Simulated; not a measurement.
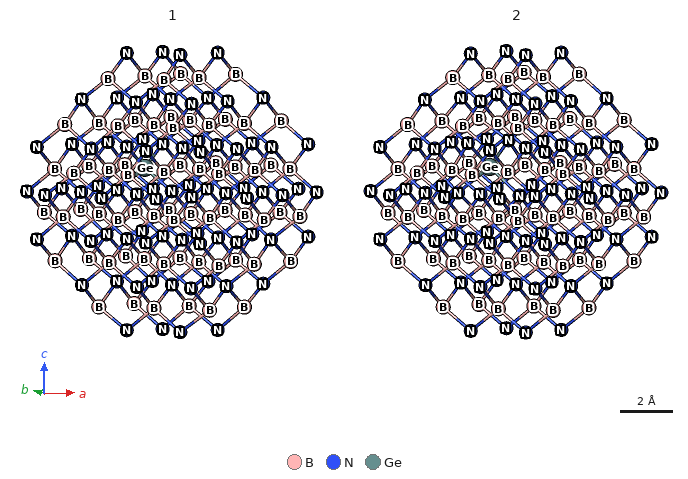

Two geometries of a defect cell of composition B107N108Ge (cell charge −1), drawn at one scale. One is the start of a relaxation, the other its converged end. The picture is a ball-and-stick view of the atoms within 5.8 Å of the atom that moves most (axes of the cell of the calculation (origin shifted)), seen from a free direction.

Method: DFT, PBEsol, PAW, plane waves. (plane-wave cutoff 420 eV; k-point mesh 1 × 1 × 1; mesh shifted by (0.25, 0.25, 0.25); no spin polarisation; atoms relaxed in a fixed cell; force threshold 0.03 eV/Å; at most 80 steps)

Q: Which of the two is the end point?

A: Structure 2 is the relaxed one. The atom that moves furthest is an N atom (0.24 Å along [2 −2 −3]). Largest moves by element: N 0.24 Å, B 0.11 Å, Ge 0.05 Å. The cell doesn't change. Near-neighbour distances that change, for instance: Ge–N 1.550 → 1.795 Å, Ge–N 1.532 → 1.760 Å, Ge–N 1.555 → 1.760 Å, B–N 1.621 → 1.532 Å. Bond angles that change, for instance: B–N–Ge 110.2° → 100.2°, N–B–N 112.0° → 103.4°, B–N–Ge 108.7° → 100.3°. After 7 geometry steps the energy has fallen by 10.182 eV per cell of the calculation. Largest force component: 9.5 eV/Å at the start, 0.015 eV/Å at the end. Cost: 12 s on 1 × NVIDIA GB200 with 8 threads of Arm Neoverse-V2, peak memory 2.1 GiB.

Limits of the set-up: the cell is charged, on a uniform background, and energies carry no finite-size correction.
